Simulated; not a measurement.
**Run report: SnNH$_{4}$OF, molecular dynamics (part 1 of 5)**

- system: SnNH$_{4}$OF
- method: RKS LDA/def2-SVP

It belongs to a series of runs on one base structure; here: dynamics from the highest image of the converged band. Figures and captions count atoms from 1; the log counts them from 0 in places.

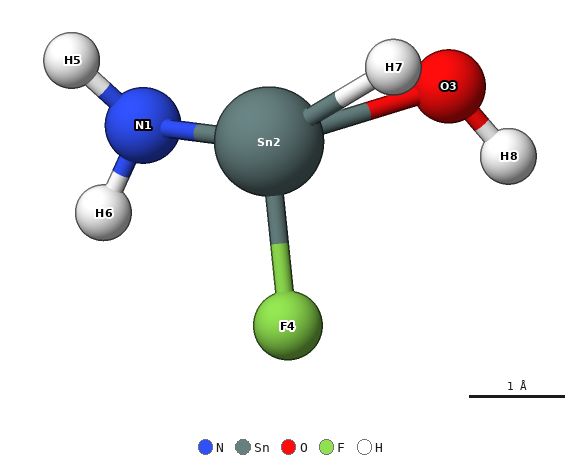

**Figure 1.** The structure as given in the input (ball-and-stick view, seen at a tilt; atoms are numbered from 1 in the order of the input). Sticks mark near contacts.

## Input file
```yaml
crystal:
  periodic: [false, false, false]
  atoms:
    - { symbol: "N", position_ang: [-0.900365, 1.394076, -0.118549] }
    - { symbol: Sn, position_ang: [0.066781, -0.216805, 0.625194] }
    - { symbol: O, position_ang: [1.694277, -0.667964, -0.607929] }
    - { symbol: F, position_ang: [-1.194952, -1.586689, 0.059027] }
    - { symbol: H, position_ang: [-0.901644, 2.2193, 0.496197] }
    - { symbol: H, position_ang: [-1.873471, 1.147499, -0.356153] }
    - { symbol: H, position_ang: [1.630709, -0.903113, 1.046339] }
    - { symbol: H, position_ang: [1.570665, -1.443502, -1.200027] }
basis:
  gaussian: { orbitals: def2-SVP }
hamiltonian:
  xc: lda
md:
  timestep: 0.5
  n_steps: 200
  ensemble: nve
  temperature: 100.0
  initial_velocities: maxwell_boltzmann
  seed: 7071
```

Run as:
```bash
dft run input.yaml --threads 2 --pin off --max-ram 3072MiB --backend cpu --events-out ev --progress --plain --runs-dir out
```

## What the program printed
```
Engine: dft, aarch64-unknown-linux-gnu
Functional definition: SPW92
  exchange = slater_x
  correlation = pw_c
986 factors; their error is unknown
mean field evaluation 1: about -12074.8778 eV, gradient 9.1e1 eV
mean field evaluation 2: about -11934.2023 eV, gradient 2.2e2 eV
mean field evaluation 4: about -12088.6572 eV, gradient 3.5e1 eV
mean field evaluation 8: about -12091.0200 eV, gradient 6.5e-1 eV
mean field evaluation 16: about -12090.9884 eV, gradient 4.5e-4 eV
mean field -12090.98840807 eV, -444.3356284303 hartree, gradient 3.2e-5 eV, S^2 0.000000; 0 other end points of the search recorded, 0 dependent functions left out
the calculation of the forces begins
reference -12090.98844458 eV, -444.3356297720 hartree; 25, 25 occupied and 63, 63 virtual orbitals, 986 factors
md step     0: t =     0.00 fs  T =   100.0 K  F+E_penalty+E_count = -12090.98840807 eV  E_kin = 0.077556 eV  conserved = -12090.91085207 eV  (29 SCF iters)
these checks for a lower state are left out or cut short: starts, cluster_reference, orbital_swaps, neighbouring_geometries, increment
986 factors; their error is unknown
mean field -12090.98770619 eV, -444.3356026366 hartree, gradient 1.9e-5 eV, S^2 0.000000; 0 other end points of the search recorded, 0 dependent functions left out
the calculation of the forces begins
reference -12090.98774272 eV, -444.3356039789 hartree; 25, 25 occupied and 63, 63 virtual orbitals, 986 factors
md step     1: t =     0.50 fs  T =    99.1 K  F+E_penalty+E_count = -12090.98770619 eV  E_kin = 0.076866 eV  conserved = -12090.91084055 eV  (32 SCF iters)
[... from here on the SCF iterations and repeated set-up lines of each step are left out, up to the last step ...]
md step     2: t =     1.00 fs  T =    96.7 K  F+E_penalty+E_count = -12090.98579211 eV  E_kin = 0.074984 eV  conserved = -12090.91080780 eV  (32 SCF iters)
md step     3: t =     1.50 fs  T =    93.4 K  F+E_penalty+E_count = -12090.98318427 eV  E_kin = 0.072418 eV  conserved = -12090.91076647 eV  (32 SCF iters)
md step     4: t =     2.00 fs  T =    90.0 K  F+E_penalty+E_count = -12090.98053656 eV  E_kin = 0.069805 eV  conserved = -12090.91073116 eV  (32 SCF iters)
md step     5: t =     2.50 fs  T =    87.3 K  F+E_penalty+E_count = -12090.97840827 eV  E_kin = 0.067695 eV  conserved = -12090.91071344 eV  (32 SCF iters)
md step     6: t =     3.00 fs  T =    85.6 K  F+E_penalty+E_count = -12090.97708127 eV  E_kin = 0.066363 eV  conserved = -12090.91071818 eV  (32 SCF iters)
md step     7: t =     3.50 fs  T =    84.8 K  F+E_penalty+E_count = -12090.97648222 eV  E_kin = 0.065740 eV  conserved = -12090.91074227 eV  (31 SCF iters)
md step     8: t =     4.00 fs  T =    84.4 K  F+E_penalty+E_count = -12090.97623261 eV  E_kin = 0.065457 eV  conserved = -12090.91077532 eV  (31 SCF iters)
md step     9: t =     4.50 fs  T =    83.8 K  F+E_penalty+E_count = -12090.97581390 eV  E_kin = 0.065011 eV  conserved = -12090.91080289 eV  (31 SCF iters)
md step    10: t =     5.00 fs  T =    82.5 K  F+E_penalty+E_count = -12090.97479638 eV  E_kin = 0.063985 eV  conserved = -12090.91081124 eV  (31 SCF iters)
md step    11: t =     5.50 fs  T =    80.3 K  F+E_penalty+E_count = -12090.97305205 eV  E_kin = 0.062259 eV  conserved = -12090.91079307 eV  (30 SCF iters)
md step    12: t =     6.00 fs  T =    77.5 K  F+E_penalty+E_count = -12090.97086374 eV  E_kin = 0.060111 eV  conserved = -12090.91075229 eV  (31 SCF iters)
md step    13: t =     6.50 fs  T =    75.0 K  F+E_penalty+E_count = -12090.96886637 eV  E_kin = 0.058164 eV  conserved = -12090.91070265 eV  (31 SCF iters)
md step    14: t =     7.00 fs  T =    73.7 K  F+E_penalty+E_count = -12090.96782979 eV  E_kin = 0.057167 eV  conserved = -12090.91066303 eV  (31 SCF iters)
md step    15: t =     7.50 fs  T =    74.4 K  F+E_penalty+E_count = -12090.96836768 eV  E_kin = 0.057720 eV  conserved = -12090.91064818 eV  (31 SCF iters)
md step    16: t =     8.00 fs  T =    77.4 K  F+E_penalty+E_count = -12090.97071200 eV  E_kin = 0.060051 eV  conserved = -12090.91066101 eV  (31 SCF iters)
md step    17: t =     8.50 fs  T =    82.5 K  F+E_penalty+E_count = -12090.97467004 eV  E_kin = 0.063980 eV  conserved = -12090.91069036 eV  (31 SCF iters)
md step    18: t =     9.00 fs  T =    89.1 K  F+E_penalty+E_count = -12090.97979323 eV  E_kin = 0.069076 eV  conserved = -12090.91071681 eV  (29 SCF iters)
md step    19: t =     9.50 fs  T =    96.6 K  F+E_penalty+E_count = -12090.98567624 eV  E_kin = 0.074955 eV  conserved = -12090.91072157 eV  (31 SCF iters)
md step    20: t =    10.00 fs  T =   105.2 K  F+E_penalty+E_count = -12090.99224915 eV  E_kin = 0.081555 eV  conserved = -12090.91069413 eV  (31 SCF iters)
md step    21: t =    10.50 fs  T =   115.2 K  F+E_penalty+E_count = -12090.99994330 eV  E_kin = 0.089308 eV  conserved = -12090.91063511 eV  (31 SCF iters)
md step    22: t =    11.00 fs  T =   127.8 K  F+E_penalty+E_count = -12091.00968477 eV  E_kin = 0.099131 eV  conserved = -12090.91055385 eV  (30 SCF iters)
md step    23: t =    11.50 fs  T =   144.8 K  F+E_penalty+E_count = -12091.02275034 eV  E_kin = 0.112287 eV  conserved = -12090.91046326 eV  (30 SCF iters)
md step    24: t =    12.00 fs  T =   167.9 K  F+E_penalty+E_count = -12091.04056851 eV  E_kin = 0.130195 eV  conserved = -12090.91037307 eV  (30 SCF iters)
md step    25: t =    12.50 fs  T =   198.9 K  F+E_penalty+E_count = -12091.06456167 eV  E_kin = 0.154275 eV  conserved = -12090.91028653 eV  (31 SCF iters)
md step    26: t =    13.00 fs  T =   239.7 K  F+E_penalty+E_count = -12091.09609768 eV  E_kin = 0.185900 eV  conserved = -12090.91019806 eV  (31 SCF iters)
md step    27: t =    13.50 fs  T =   292.0 K  F+E_penalty+E_count = -12091.13658417 eV  E_kin = 0.226491 eV  conserved = -12090.91009367 eV  (31 SCF iters)
md step    28: t =    14.00 fs  T =   358.1 K  F+E_penalty+E_count = -12091.18768993 eV  E_kin = 0.277732 eV  conserved = -12090.90995800 eV  (31 SCF iters)
md step    29: t =    14.50 fs  T =   440.7 K  F+E_penalty+E_count = -12091.25160456 eV  E_kin = 0.341819 eV  conserved = -12090.90978509 eV  (29 SCF iters)
md step    30: t =    15.00 fs  T =   543.6 K  F+E_penalty+E_count = -12091.33116425 eV  E_kin = 0.421564 eV  conserved = -12090.90960009 eV  (29 SCF iters)
md step    31: t =    15.50 fs  T =   670.5 K  F+E_penalty+E_count = -12091.42952767 eV  E_kin = 0.520032 eV  conserved = -12090.90949568 eV  (29 SCF iters)
md step    32: t =    16.00 fs  T =   824.2 K  F+E_penalty+E_count = -12091.54888434 eV  E_kin = 0.639192 eV  conserved = -12090.90969272 eV  (29 SCF iters)
md step    33: t =    16.50 fs  T =  1001.6 K  F+E_penalty+E_count = -12091.68738729 eV  E_kin = 0.776776 eV  conserved = -12090.91061119 eV  (30 SCF iters)
md step    34: t =    17.00 fs  T =  1187.0 K  F+E_penalty+E_count = -12091.83346248 eV  E_kin = 0.920605 eV  conserved = -12090.91285716 eV  (30 SCF iters)
md step    35: t =    17.50 fs  T =  1342.8 K  F+E_penalty+E_count = -12091.95820218 eV  E_kin = 1.041409 eV  conserved = -12090.91679290 eV  (30 SCF iters)
md step    36: t =    18.00 fs  T =  1407.8 K  F+E_penalty+E_count = -12092.01297688 eV  E_kin = 1.091861 eV  conserved = -12090.92111562 eV  (29 SCF iters)
md step    37: t =    18.50 fs  T =  1329.7 K  F+E_penalty+E_count = -12091.95239114 eV  E_kin = 1.031298 eV  conserved = -12090.92109326 eV  (29 SCF iters)
md step    38: t =    19.00 fs  T =  1146.4 K  F+E_penalty+E_count = -12091.80097574 eV  E_kin = 0.889077 eV  conserved = -12090.91189839 eV  (29 SCF iters)
md step    39: t =    19.50 fs  T =  1035.8 K  F+E_penalty+E_count = -12091.70443283 eV  E_kin = 0.803359 eV  conserved = -12090.90107383 eV  (29 SCF iters)
md step    40: t =    20.00 fs  T =  1170.2 K  F+E_penalty+E_count = -12091.81215386 eV  E_kin = 0.907522 eV  conserved = -12090.90463205 eV  (28 SCF iters)
md step    41: t =    20.50 fs  T =  1491.5 K  F+E_penalty+E_count = -12092.07449382 eV  E_kin = 1.156748 eV  conserved = -12090.91774625 eV  (29 SCF iters)
md step    42: t =    21.00 fs  T =  1778.3 K  F+E_penalty+E_count = -12092.30350429 eV  E_kin = 1.379159 eV  conserved = -12090.92434538 eV  (29 SCF iters)
md step    43: t =    21.50 fs  T =  1887.9 K  F+E_penalty+E_count = -12092.38663659 eV  E_kin = 1.464175 eV  conserved = -12090.92246168 eV  (29 SCF iters)
md step    44: t =    22.00 fs  T =  1824.9 K  F+E_penalty+E_count = -12092.33305978 eV  E_kin = 1.415302 eV  conserved = -12090.91775775 eV  (29 SCF iters)
md step    45: t =    22.50 fs  T =  1661.6 K  F+E_penalty+E_count = -12092.20246521 eV  E_kin = 1.288709 eV  conserved = -12090.91375651 eV  (29 SCF iters)
md step    46: t =    23.00 fs  T =  1469.7 K  F+E_penalty+E_count = -12092.05109370 eV  E_kin = 1.139873 eV  conserved = -12090.91122048 eV  (29 SCF iters)
md step    47: t =    23.50 fs  T =  1297.9 K  F+E_penalty+E_count = -12091.91645600 eV  E_kin = 1.006621 eV  conserved = -12090.90983507 eV  (29 SCF iters)
md step    48: t =    24.00 fs  T =  1174.3 K  F+E_penalty+E_count = -12091.81984164 eV  E_kin = 0.910708 eV  conserved = -12090.90913385 eV  (30 SCF iters)
md step    49: t =    24.50 fs  T =  1113.6 K  F+E_penalty+E_count = -12091.77242153 eV  E_kin = 0.863644 eV  conserved = -12090.90877769 eV  (30 SCF iters)
md step    50: t =    25.00 fs  T =  1123.6 K  F+E_penalty+E_count = -12091.78002769 eV  E_kin = 0.871429 eV  conserved = -12090.90859909 eV  (30 SCF iters)
md step    51: t =    25.50 fs  T =  1208.1 K  F+E_penalty+E_count = -12091.84556062 eV  E_kin = 0.936964 eV  conserved = -12090.90859634 eV  (30 SCF iters)
md step    52: t =    26.00 fs  T =  1366.8 K  F+E_penalty+E_count = -12091.96897055 eV  E_kin = 1.060033 eV  conserved = -12090.90893778 eV  (29 SCF iters)
md step    53: t =    26.50 fs  T =  1592.1 K  F+E_penalty+E_count = -12092.14473828 eV  E_kin = 1.234749 eV  conserved = -12090.90998882 eV  (29 SCF iters)
md step    54: t =    27.00 fs  T =  1862.2 K  F+E_penalty+E_count = -12092.35655861 eV  E_kin = 1.444221 eV  conserved = -12090.91233757 eV  (29 SCF iters)
md step    55: t =    27.50 fs  T =  2130.8 K  F+E_penalty+E_count = -12092.56921260 eV  E_kin = 1.652534 eV  conserved = -12090.91667855 eV  (29 SCF iters)
md step    56: t =    28.00 fs  T =  2317.5 K  F+E_penalty+E_count = -12092.72039274 eV  E_kin = 1.797353 eV  conserved = -12090.92303979 eV  (29 SCF iters)
md step    57: t =    28.50 fs  T =  2317.6 K  F+E_penalty+E_count = -12092.72586575 eV  E_kin = 1.797470 eV  conserved = -12090.92839615 eV  (29 SCF iters)
md step    58: t =    29.00 fs  T =  2073.1 K  F+E_penalty+E_count = -12092.53208485 eV  E_kin = 1.607816 eV  conserved = -12090.92426890 eV  (29 SCF iters)
md step    59: t =    29.50 fs  T =  1711.8 K  F+E_penalty+E_count = -12092.23382128 eV  E_kin = 1.327598 eV  conserved = -12090.90622296 eV  (30 SCF iters)
md step    60: t =    30.00 fs  T =  1555.2 K  F+E_penalty+E_count = -12092.10140295 eV  E_kin = 1.206177 eV  conserved = -12090.89522610 eV  (30 SCF iters)
md step    61: t =    30.50 fs  T =  1772.5 K  F+E_penalty+E_count = -12092.28419353 eV  E_kin = 1.374677 eV  conserved = -12090.90951667 eV  (28 SCF iters)
md step    62: t =    31.00 fs  T =  2140.6 K  F+E_penalty+E_count = -12092.58616768 eV  E_kin = 1.660192 eV  conserved = -12090.92597578 eV  (29 SCF iters)
md step    63: t =    31.50 fs  T =  2354.4 K  F+E_penalty+E_count = -12092.75377707 eV  E_kin = 1.825988 eV  conserved = -12090.92778949 eV  (29 SCF iters)
md step    64: t =    32.00 fs  T =  2326.6 K  F+E_penalty+E_count = -12092.72604815 eV  E_kin = 1.804380 eV  conserved = -12090.92166795 eV  (29 SCF iters)
md step    65: t =    32.50 fs  T =  2135.0 K  F+E_penalty+E_count = -12092.57128915 eV  E_kin = 1.655824 eV  conserved = -12090.91546535 eV  (29 SCF iters)
md step    66: t =    33.00 fs  T =  1885.7 K  F+E_penalty+E_count = -12092.37399137 eV  E_kin = 1.462466 eV  conserved = -12090.91152585 eV  (29 SCF iters)
md step    67: t =    33.50 fs  T =  1653.5 K  F+E_penalty+E_count = -12092.19194299 eV  E_kin = 1.282418 eV  conserved = -12090.90952545 eV  (30 SCF iters)
md step    68: t =    34.00 fs  T =  1479.4 K  F+E_penalty+E_count = -12092.05598843 eV  E_kin = 1.147339 eV  conserved = -12090.90864918 eV  (30 SCF iters)
md step    69: t =    34.50 fs  T =  1382.2 K  F+E_penalty+E_count = -12091.98027317 eV  E_kin = 1.071980 eV  conserved = -12090.90829290 eV  (29 SCF iters)
md step    70: t =    35.00 fs  T =  1370.0 K  F+E_penalty+E_count = -12091.97071283 eV  E_kin = 1.062531 eV  conserved = -12090.90818135 eV  (29 SCF iters)
md step    71: t =    35.50 fs  T =  1445.0 K  F+E_penalty+E_count = -12092.02900882 eV  E_kin = 1.120673 eV  conserved = -12090.90833586 eV  (30 SCF iters)
md step    72: t =    36.00 fs  T =  1603.1 K  F+E_penalty+E_count = -12092.15234851 eV  E_kin = 1.243310 eV  conserved = -12090.90903878 eV  (29 SCF iters)
md step    73: t =    36.50 fs  T =  1828.9 K  F+E_penalty+E_count = -12092.32928054 eV  E_kin = 1.418454 eV  conserved = -12090.91082686 eV  (29 SCF iters)
md step    74: t =    37.00 fs  T =  2085.8 K  F+E_penalty+E_count = -12092.53211384 eV  E_kin = 1.617684 eV  conserved = -12090.91442950 eV  (28 SCF iters)
md step    75: t =    37.50 fs  T =  2304.5 K  F+E_penalty+E_count = -12092.70753402 eV  E_kin = 1.787243 eV  conserved = -12090.92029097 eV  (30 SCF iters)
md step    76: t =    38.00 fs  T =  2382.1 K  F+E_penalty+E_count = -12092.77424099 eV  E_kin = 1.847435 eV  conserved = -12090.92680590 eV  (29 SCF iters)
md step    77: t =    38.50 fs  T =  2226.9 K  F+E_penalty+E_count = -12092.65444529 eV  E_kin = 1.727072 eV  conserved = -12090.92737347 eV  (30 SCF iters)
md step    78: t =    39.00 fs  T =  1880.4 K  F+E_penalty+E_count = -12092.37240062 eV  E_kin = 1.458400 eV  conserved = -12090.91400083 eV  (28 SCF iters)
md step    79: t =    39.50 fs  T =  1606.0 K  F+E_penalty+E_count = -12092.14316551 eV  E_kin = 1.245535 eV  conserved = -12090.89763018 eV  (30 SCF iters)
md step    80: t =    40.00 fs  T =  1665.9 K  F+E_penalty+E_count = -12092.19534285 eV  E_kin = 1.292028 eV  conserved = -12090.90331515 eV  (30 SCF iters)
md step    81: t =    40.50 fs  T =  1975.5 K  F+E_penalty+E_count = -12092.45306097 eV  E_kin = 1.532150 eV  conserved = -12090.92091075 eV  (29 SCF iters)
md step    82: t =    41.00 fs  T =  2233.5 K  F+E_penalty+E_count = -12092.65939727 eV  E_kin = 1.732247 eV  conserved = -12090.92715054 eV  (29 SCF iters)
md step    83: t =    41.50 fs  T =  2280.9 K  F+E_penalty+E_count = -12092.69197751 eV  E_kin = 1.768950 eV  conserved = -12090.92302788 eV  (28 SCF iters)
md step    84: t =    42.00 fs  T =  2149.4 K  F+E_penalty+E_count = -12092.58418375 eV  E_kin = 1.667026 eV  conserved = -12090.91715819 eV  (29 SCF iters)
md step    85: t =    42.50 fs  T =  1931.5 K  F+E_penalty+E_count = -12092.41112933 eV  E_kin = 1.498026 eV  conserved = -12090.91310334 eV  (30 SCF iters)
md step    86: t =    43.00 fs  T =  1701.1 K  F+E_penalty+E_count = -12092.23018549 eV  E_kin = 1.319337 eV  conserved = -12090.91084831 eV  (30 SCF iters)
md step    87: t =    43.50 fs  T =  1502.7 K  F+E_penalty+E_count = -12092.07506095 eV  E_kin = 1.165463 eV  conserved = -12090.90959811 eV  (30 SCF iters)
md step    88: t =    44.00 fs  T =  1362.0 K  F+E_penalty+E_count = -12091.96511989 eV  E_kin = 1.056310 eV  conserved = -12090.90880974 eV  (30 SCF iters)
md step    89: t =    44.50 fs  T =  1295.2 K  F+E_penalty+E_count = -12091.91276408 eV  E_kin = 1.004476 eV  conserved = -12090.90828775 eV  (30 SCF iters)
md step    90: t =    45.00 fs  T =  1312.7 K  F+E_penalty+E_count = -12091.92614664 eV  E_kin = 1.018076 eV  conserved = -12090.90807049 eV  (30 SCF iters)
md step    91: t =    45.50 fs  T =  1418.4 K  F+E_penalty+E_count = -12092.00844951 eV  E_kin = 1.100087 eV  conserved = -12090.90836299 eV  (30 SCF iters)
md step    92: t =    46.00 fs  T =  1605.5 K  F+E_penalty+E_count = -12092.15471337 eV  E_kin = 1.245170 eV  conserved = -12090.90954333 eV  (30 SCF iters)
md step    93: t =    46.50 fs  T =  1849.1 K  F+E_penalty+E_count = -12092.34630340 eV  E_kin = 1.434117 eV  conserved = -12090.91218648 eV  (30 SCF iters)
md step    94: t =    47.00 fs  T =  2096.8 K  F+E_penalty+E_count = -12092.54313235 eV  E_kin = 1.626218 eV  conserved = -12090.91691393 eV  (30 SCF iters)
md step    95: t =    47.50 fs  T =  2261.0 K  F+E_penalty+E_count = -12092.67702247 eV  E_kin = 1.753518 eV  conserved = -12090.92350481 eV  (30 SCF iters)
md step    96: t =    48.00 fs  T =  2234.1 K  F+E_penalty+E_count = -12092.66114267 eV  E_kin = 1.732691 eV  conserved = -12090.92845142 eV  (29 SCF iters)
md step    97: t =    48.50 fs  T =  1968.1 K  F+E_penalty+E_count = -12092.44956066 eV  E_kin = 1.526356 eV  conserved = -12090.92320492 eV  (29 SCF iters)
md step    98: t =    49.00 fs  T =  1609.8 K  F+E_penalty+E_count = -12092.15364433 eV  E_kin = 1.248511 eV  conserved = -12090.90513370 eV  (30 SCF iters)
md step    99: t =    49.50 fs  T =  1479.5 K  F+E_penalty+E_count = -12092.04369488 eV  E_kin = 1.147424 eV  conserved = -12090.89627040 eV  (29 SCF iters)
md step   100: t =    50.00 fs  T =  1715.5 K  F+E_penalty+E_count = -12092.24150532 eV  E_kin = 1.330466 eV  conserved = -12090.91103935 eV  (30 SCF iters)
md step   101: t =    50.50 fs  T =  2083.6 K  F+E_penalty+E_count = -12092.54182647 eV  E_kin = 1.615920 eV  conserved = -12090.92590652 eV  (29 SCF iters)
md step   102: t =    51.00 fs  T =  2298.2 K  F+E_penalty+E_count = -12092.70947555 eV  E_kin = 1.782421 eV  conserved = -12090.92705476 eV  (30 SCF iters)
md step   103: t =    51.50 fs  T =  2284.4 K  F+E_penalty+E_count = -12092.69313094 eV  E_kin = 1.771669 eV  conserved = -12090.92146195 eV  (30 SCF iters)
md step   104: t =    52.00 fs  T =  2112.7 K  F+E_penalty+E_count = -12092.55446566 eV  E_kin = 1.638496 eV  conserved = -12090.91596981 eV  (30 SCF iters)
md step   105: t =    52.50 fs  T =  1876.8 K  F+E_penalty+E_count = -12092.36790416 eV  E_kin = 1.455581 eV  conserved = -12090.91232359 eV  (30 SCF iters)
md step   106: t =    53.00 fs  T =  1646.2 K  F+E_penalty+E_count = -12092.18685039 eV  E_kin = 1.276712 eV  conserved = -12090.91013828 eV  (30 SCF iters)
md step   107: t =    53.50 fs  T =  1464.8 K  F+E_penalty+E_count = -12092.04483962 eV  E_kin = 1.136019 eV  conserved = -12090.90882107 eV  (30 SCF iters)
md step   108: t =    54.00 fs  T =  1359.8 K  F+E_penalty+E_count = -12091.96268231 eV  E_kin = 1.054643 eV  conserved = -12090.90803956 eV  (30 SCF iters)
md step   109: t =    54.50 fs  T =  1347.6 K  F+E_penalty+E_count = -12091.95284658 eV  E_kin = 1.045137 eV  conserved = -12090.90770957 eV  (30 SCF iters)
md step   110: t =    55.00 fs  T =  1434.4 K  F+E_penalty+E_count = -12092.02044693 eV  E_kin = 1.112501 eV  conserved = -12090.90794624 eV  (30 SCF iters)
md step   111: t =    55.50 fs  T =  1614.7 K  F+E_penalty+E_count = -12092.16138129 eV  E_kin = 1.252314 eV  conserved = -12090.90906772 eV  (30 SCF iters)
md step   112: t =    56.00 fs  T =  1864.5 K  F+E_penalty+E_count = -12092.35765868 eV  E_kin = 1.446045 eV  conserved = -12090.91161362 eV  (29 SCF iters)
md step   113: t =    56.50 fs  T =  2132.4 K  F+E_penalty+E_count = -12092.57004237 eV  E_kin = 1.653837 eV  conserved = -12090.91620522 eV  (29 SCF iters)
md step   114: t =    57.00 fs  T =  2331.7 K  F+E_penalty+E_count = -12092.73111726 eV  E_kin = 1.808392 eV  conserved = -12090.92272532 eV  (29 SCF iters)
md step   115: t =    57.50 fs  T =  2352.5 K  F+E_penalty+E_count = -12092.75254912 eV  E_kin = 1.824503 eV  conserved = -12090.92804618 eV  (29 SCF iters)
```

Timing: the LDA/def2-SVP dynamics run behind this (8 atoms in its input) took 2.9 min (wall time) on 2 threads of Arm Neoverse V1, with a peak memory of 0.12 GiB. The host was shared, and the program was a development build.
